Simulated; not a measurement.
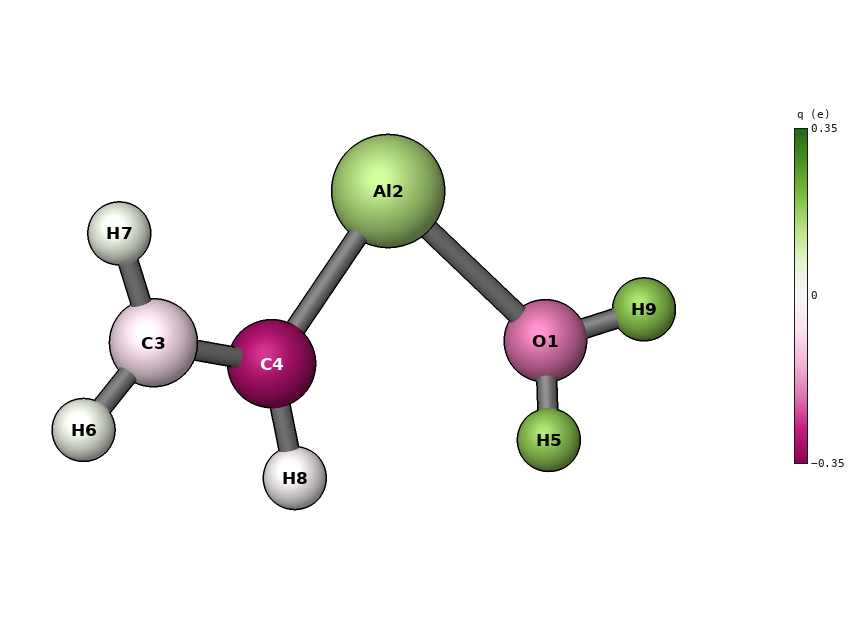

Atoms are coloured by their Mulliken charges. Computed geometry: PBE-D4/def2-SVP optimisation. No frequency run is at hand to confirm it as a minimum. Properties computed with RKS PBE-D4/def2-SVP.

Which atom carries the highest charge (most positive or least negative)?

H9 (0.20 e).

And the lowest?

C4 (−0.31 e).

List the Mulliken charges.

```csv
atom,value (e)
O1,−0.21
Al2,0.15
C3,−0.06
C4,−0.31
H5,0.19
H6,0.03
H7,0.03
H8,−0.01
H9,0.20
```

Mulliken values depend strongly on the basis set and can even reverse the polarity of a bond.

Run time: the run behind this (9 atoms in its input) took 50 s (wall time) on 2 threads of Arm Neoverse V1. The host was shared, and the program was a development build.
